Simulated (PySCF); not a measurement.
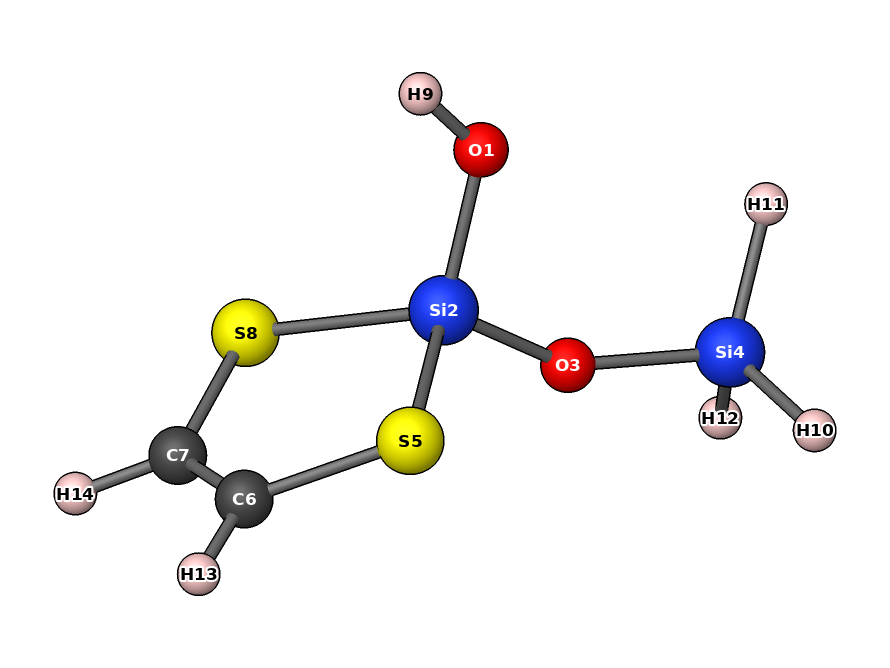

The questions are on Mulliken charges. The computed structure is the end point of a GFN2-xTB optimisation. No frequency run is at hand to confirm it as a minimum. Method: PBE0/pcSseg-1, gas phase (PySCF 2.14.0).

Give the Mulliken charges atom by atom.

| atom | value (e) |
| --- | --- |
| O1 | −0.52 |
| Si2 | 1.14 |
| O3 | −0.70 |
| Si4 | 0.74 |
| S5 | −0.22 |
| C6 | −0.23 |
| C7 | −0.23 |
| S8 | −0.21 |
| H9 | 0.26 |
| H10 | −0.11 |
| H11 | −0.10 |
| H12 | −0.11 |
| H13 | 0.15 |
| H14 | 0.15 |

Mulliken values depend strongly on the basis set and can even reverse the polarity of a bond. The geometry is semi-empirical. Around Si such bond lengths and angles can be off by a tenth of an ångström or more and by several degrees, and values that hang on the shape move with them.

Time and hardware: the PBE0/pcSseg-1 NMR shielding run behind this (14 atoms in its input) took 20 s of wall time on one thread of AMD EPYC 9R45, with a peak memory of 1 GiB. The host was shared, so the time is rough.
